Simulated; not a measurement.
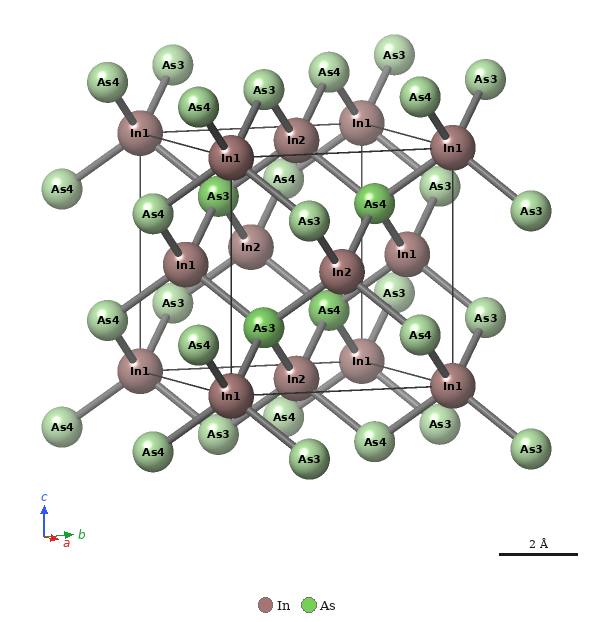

The structure (ball-and-stick view of the cell 2 times as large as that of the calculation, set on its symmetry axes, seen slightly off an axis; neighbours outside the cell are drawn fainter; atoms are numbered from 1 in the order of the input).

**Single-point calculation of InAs**

The run: single-point calculation of InAs (4 atoms in the cell). Method and program: DFT, PBE, PAW with the program's default frozen-core files, scalar-relativistic, no spin polarisation.

It belongs to a series of runs on one base structure; here: bulk in the slab's orientation, PAW files. Figures and captions count atoms from 1; the log counts them from 0 in places.

## The input
```yaml
crystal:
  lattice:
    - [-3.0934757629, 3.0934757629, 0.0]
    - [0.0, 0.0, 6.1869515259]
    - [3.0934757629, 3.0934757629, 0.0]
  atoms:
    - { symbol: In, position: [0.0, 0.0, 0.0] }
    - { symbol: In, position: [0.5, 0.5, 0.5] }
    - { symbol: As, position: [0.0, 0.25, 0.5] }
    - { symbol: As, position: [0.5, 0.75, 0.0] }
kpoints:
  mp_grid: { grid: [6, 4, 6] }
scf:
  occupations: { method: fermi_dirac, width: 0.02 }
hamiltonian:
  xc: pbe
  pseudopotentials: { kind: paw }
output:
  forces: true
  stress: true
  eigenvalues: true
  write_density: true
  write_potential: true
  elf: true
  volumetric_format: npy
```

Hardware: 3 threads of Intel Xeon (Sapphire Rapids), 64 GiB of memory available, shared host.

Launched with:
```bash
dft run input.yaml --threads 3 --pin off --max-ram 8192MiB --backend cpu --events-out ev --progress --plain --runs-dir out
```

## The program's output
```
Engine: dft, x86_64-unknown-linux-gnu
Pseudopotentials: kind: paw
Pseudopotential: In, paw, valence charge 13, recommended cutoff 420 eV (normal), In.paw
Pseudopotential: As, paw, valence charge 15, recommended cutoff 420 eV (normal), As.paw
Functional definition: PBE
  parameter kappa = 0.804
  parameter beta = 0.06672455060314922
  exchange = pbe_x(kappa = kappa, mu = beta*pi^2/3)
  correlation = pbe_c(beta = beta)
Crystal: 4 atoms, lattice volume = 118.413 Å³
Basis set: ecut = 420 eV, 2301 PW (Γ), exchange–correlation on 60×90×60 points (8 copies of the dense FFT grid, shifted against one another)
Bands: 34, of which v1, the nominal top of the filled ones, is band 28 counted from 1 (27 counted from 0)
Symmetry: 16 space group operations
Space group: F-43m (ITA 216), of the structure as read, at distance tolerance 4.9e-5 Å
k-points: 30 of 144 (time reversal used)
Non-local potential: In, projectors of the file, l = 0: 2, l = 1: 2, l = 2: 2, l = 3: 2
Non-local potential: As, projectors of the file, l = 0: 2, l = 1: 2, l = 2: 3, l = 3: 1
PAW form: soft (Blöchl's): semilocal exchange-correlation on the pseudo side does not see the compensation charge
PAW one-centre angular grid: In, 590 points (default); XC on 64 Gauss nodes
PAW one-centre angular grid: As, 590 points (default); XC on 64 Gauss nodes
Initial density: superposition of atomic densities (neutral atoms: chi_scale 0, normalization atom), corrected by the library's trained network
Initial wavefunctions: pseudopotential atomic-orbital guess
Functional: x = pbe(κ = 0.804, μ = 0.2195149727645171), c = pbe(β = 0.06672455060314922)
SCF iter   1: F=—  HF=-20908.933261 eV  |F-HF|=—  |Δ(HF+E_count)|=         —  Δρ=2.47e-3  dr2=1.62e-2  ethr=1.77e-3  ⟨swp⟩=6.4  Hψ=4089  notcnv=0
preconditioner: auto → Resta (q_TF=auto, 2.408 Å⁻¹)  ε∞=3.2  [insulator: Δε(μ)=0.780 eV  Ē_g=13.762 eV  σ=0.020 eV  W_gap=0.67  n_scr=28 (ndim 8)  ℏωp=20.5 eV  f_vac=0.124  D(μ)=0.47/eV (n_scr^D=0)  ε∞_Penn≈3.2]
SCF iter   2: F=—  HF=-20908.926829 eV  |F-HF|=—  |Δ(HF+E_count)|=   6.43e-3  Δρ=1.17e-3  dr2=2.88e-3  ethr=2.90e-5  ⟨swp⟩=2.0  Hψ=1925  notcnv=0  defer=55
SCF iter   3: F=—  HF=-20908.926475 eV  |F-HF|=—  |Δ(HF+E_count)|=   3.54e-4  Δρ=3.97e-4  dr2=3.68e-4  ethr=5.14e-6  ⟨swp⟩=3.0  Hψ=1623  notcnv=0  defer=55
SCF iter   4: F=—  HF=-20908.926601 eV  |F-HF|=—  |Δ(HF+E_count)|=   1.25e-4  Δρ=1.89e-4  dr2=6.79e-5  ethr=6.58e-7  ⟨swp⟩=2.0  Hψ=1150  notcnv=0  defer=55
SCF iter   5: F=—  HF=-20908.926697 eV  |F-HF|=—  |Δ(HF+E_count)|=   9.63e-5  Δρ=4.61e-5  dr2=3.03e-6  ethr=1.21e-7  ⟨swp⟩=3.0  Hψ=1806  notcnv=0  defer=55
SCF iter   6: F=—  HF=-20908.926699 eV  |F-HF|=—  |Δ(HF+E_count)|=   2.25e-6  Δρ=2.70e-5  dr2=6.00e-7  ethr=5.41e-9  ⟨swp⟩=2.0  Hψ=1806  notcnv=0  defer=55
SCF iter   7: F=-20908.926700 eV  HF=-20908.926700 eV  |F-HF|=4.59e-9  |Δ(HF+E_count)|=   8.30e-7  Δρ=6.63e-6  dr2=3.97e-8  ethr=1.79e-10  ⟨swp⟩=10.4  Hψ=7148  notcnv=0
SCF 1 converged in 7 iterations: F = -20908.926700 eV  dr2 = 3.97e-8
  greatest PAW one-centre occupation: 0.999 electrons in one spin orbital (limit 2), on the As atom at site 3 (counted from 0), in its partial waves of l = 2
```

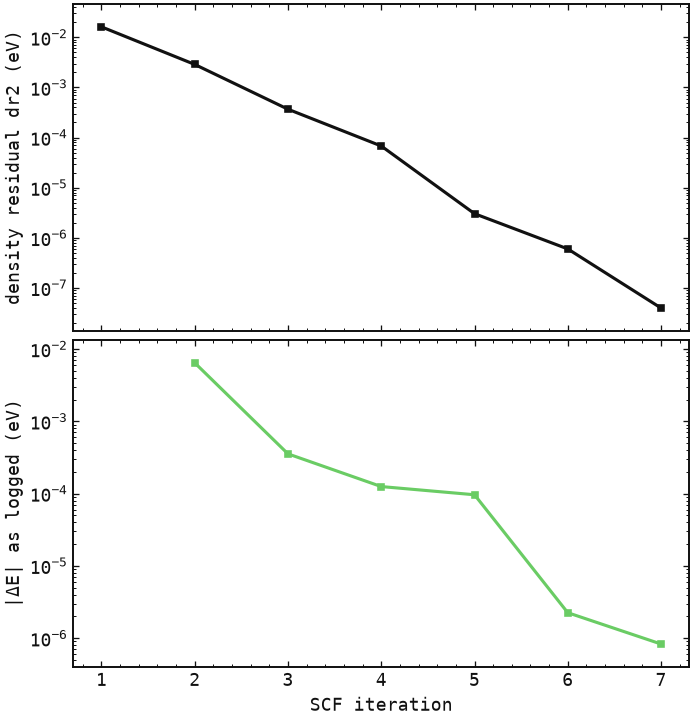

Convergence of the self-consistent field: density residual dr2 and size of the energy change against the SCF iteration. The residual falls at every step.

```
SCF converged after 7 iterations
Free energy (F): -20908.926700 eV
Harris-Foulkes:  -20908.926700 eV  (|F-HF|=4.59e-9)
Internal energy: -20908.926139 eV  (E = F + TS)
E sigma→0 (E₀):  -20908.926420 eV
Entropy (-TS):   -0.000561 eV (-0.140 meV/atom)
Fermi energy:    6.977740 eV
--- Per-component energies (eV) ---
  E_band       = -666.047229
  E_kinetic    = 690.596721
  E_local      = -6732.941815  (includes V_loc(G=0)·N_el)
  E_nonlocal   = -606.769877
  E_hartree    = 3241.375483
  E_xc         = -587.738387
  E_vxc        = -355.407567  (∫ρ·V_xc dr)
  E_paw        = -11981.197862  (= ΣΔE_a)
  E_vpaw       = -144.264118  (= ΣTr[D̂ρ^β])
  E_aug_tail   = 0.000069  (compensation charges beyond the density's cutoff)
  E_ewald      = -4932.250470
  E_smearing   = -0.000561  (= −TS)
  E_closure    = -0.000000  (closes the sum)
  Σ components = -20908.926700   (vs F -20908.926700, Δ=0.00e0)
--- Forces (eV/Å), atoms counted from 1 ---
  atom   1  In    -0.00000000    -0.00000000     0.00000000
  atom   2  In    -0.00000000    -0.00000000    -0.00000000
  atom   3  As     0.00000000    -0.00000000     0.00000000
  atom   4  As     0.00000000    -0.00000000     0.00000000
  max |Σ_I F_I| component: 1.47e-17 eV/Å
--- Stress (GPa, compression-positive) ---
        0.066752       0.000000       0.000000
        0.000000       0.066752       0.000000
        0.000000      -0.000000      -0.055178
  P = ⅓ Tr σ = 0.0261 GPa (0.261 kbar)
--- Band table (eV; the first three rows and the last of 30) ---
  k-point 0: bands = ["-27.9378", "-27.9378", "-27.9374", "-27.9374", "-27.9364", "-27.9360", "-27.9324", "-27.9323", "-27.9300", "-27.9296", "-7.4426", "-7.3006", "-7.3006", "-7.3000", "-7.2368", "-7.2368", "-7.2300", "-7.2014", "-7.2003", "-7.1827", "-4.4794", "-2.7453", "1.4145", "4.8644", "4.8644", "6.4180", "6.9622", "6.9638", "6.9638", "8.6245", "9.0100", "10.8436", "10.8436", "10.8446"]
  k-point 1: bands = ["-27.9378", "-27.9377", "-27.9374", "-27.9374", "-27.9363", "-27.9360", "-27.9324", "-27.9323", "-27.9300", "-27.9297", "-7.4342", "-7.3188", "-7.2961", "-7.2926", "-7.2467", "-7.2409", "-7.2227", "-7.2016", "-7.2003", "-7.1865", "-4.3115", "-2.7385", "1.4713", "4.3033", "4.9289", "5.0199", "6.4856", "6.8714", "8.0773", "8.9258", "10.0569", "10.7557", "11.0117", "11.4550"]
  k-point 2: bands = ["-27.9378", "-27.9377", "-27.9376", "-27.9375", "-27.9361", "-27.9359", "-27.9323", "-27.9322", "-27.9299", "-27.9298", "-7.4158", "-7.3576", "-7.2841", "-7.2791", "-7.2613", "-7.2522", "-7.2095", "-7.2034", "-7.1978", "-7.1948", "-3.8566", "-2.8536", "1.6452", "3.3392", "3.9273", "5.4163", "5.4477", "6.5556", "8.9193", "9.2633", "11.1278", "11.5034", "11.8064", "12.0614"]
  k-point 29: bands = ["-27.9377", "-27.9377", "-27.9377", "-27.9377", "-27.9357", "-27.9357", "-27.9321", "-27.9321", "-27.9299", "-27.9299", "-7.4238", "-7.4238", "-7.2615", "-7.2615", "-7.2413", "-7.2413", "-7.2120", "-7.2120", "-7.1946", "-7.1946", "-2.7089", "-2.7089", "1.5394", "1.5394", "4.2929", "4.2929", "4.3847", "4.3847", "10.8816", "10.8816", "11.2346", "11.2346", "11.7773", "11.7773"]
```

## File rho_z.tsv
```
# z_ang	rho[e/angstrom^3]
# format = dft-planar-average/11
# lattice	-3.093475763	3.093475763	0.000000000
# lattice	0.000000000	0.000000000	6.186951526
# lattice	3.093475763	3.093475763	0.000000000
# sites	4
# site	49	0.000000000	0.000000000	0.000000000
# site	49	0.000000000	3.093475763	3.093475763
# site	33	1.546737881	1.546737881	1.546737881
# site	33	-1.546737881	1.546737881	4.640213644
0.000000	1.085780e0
0.145828	9.780655e-1
0.291656	7.294285e-1
0.437484	4.788159e-1
0.583311	3.046708e-1
0.729139	2.080361e-1
0.874967	1.616812e-1
1.020795	1.433135e-1
1.166623	1.433135e-1
1.312451	1.616812e-1
1.458278	2.080361e-1
1.604106	3.046708e-1
1.749934	4.788159e-1
1.895762	7.294285e-1
2.041590	9.780655e-1
2.187418	1.085780e0
2.333246	9.780655e-1
2.479073	7.294285e-1
2.624901	4.788159e-1
2.770729	3.046708e-1
2.916557	2.080361e-1
3.062385	1.616812e-1
3.208213	1.433135e-1
3.354040	1.433135e-1
3.499868	1.616812e-1
3.645696	2.080361e-1
3.791524	3.046708e-1
3.937352	4.788159e-1
4.083180	7.294285e-1
4.229008	9.780655e-1
```

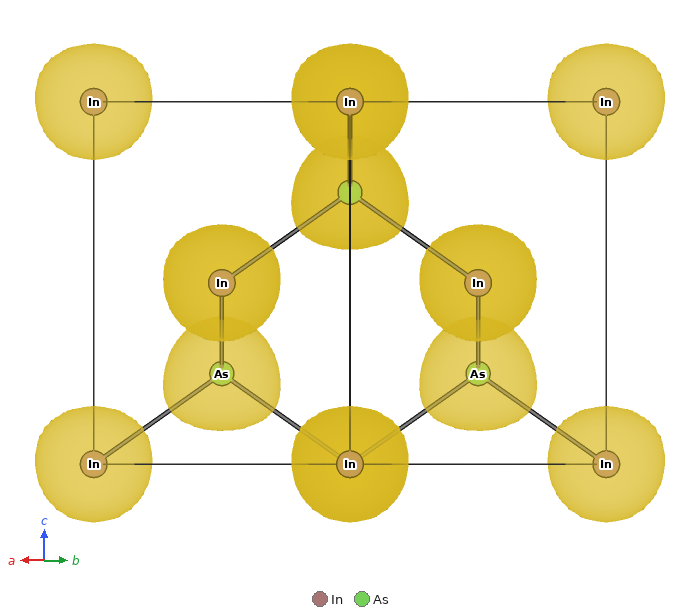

Isosurface of the valence charge density (pseudo) at 0.5 e/Å³ (yellow), seen along [110]. Sticks mark near contacts. The outline is the cell set on symmetry axes. At this value the density breaks into separate islands; it holds about 75 % of the electrons treated as valence (semicore included). It is pinched off along the In–As (2.68 Å) contacts. On the grid the lowest density along these lines, outside the cores, is 0.38 e/Å³ (In–As, 2.68 Å). Core electrons are frozen (PAW), so the fields are smoothed inside the atomic spheres.

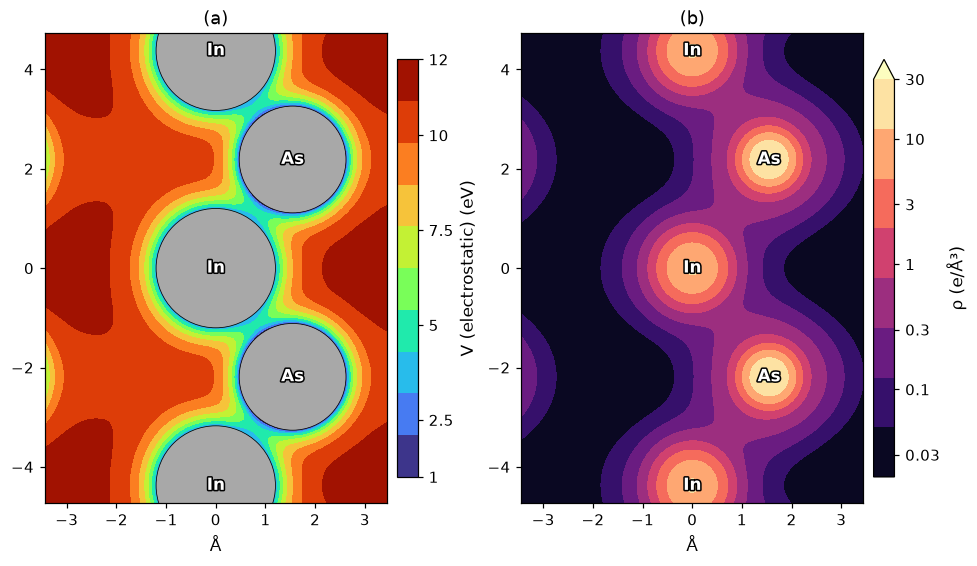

(a) electrostatic potential energy of an electron; (b) valence charge density (pseudo) on the (011) plane of the conventional cell. Grey discs, where drawn, cover atomic cores. Atoms in the plane: In and As. In–As (2.68 Å): the density is about 0.38 e/Å³ at the midpoint. Away from the nuclei the density in this plane falls to 0.01 e/Å³ at its lowest. Outside the cores the potential energy rises away from the atoms and is highest about 2.7 Å from the nearest atoms; outside the discs it spans about 10 eV, and its zero is arbitrary.

## Results in brief

```csv
quantity,value
outcome,converged
space group (tolerance 0.01 Å),F-43m (216)
electrons treated,56
free energy,−20908.9267 eV
Fermi energy,6.978 eV
pressure,0.03 GPa
largest force (length of the vector),under 0.001 eV/Å
wall time,3.2 s (CPU time 8.8 s)
peak memory,0.47 GiB
```
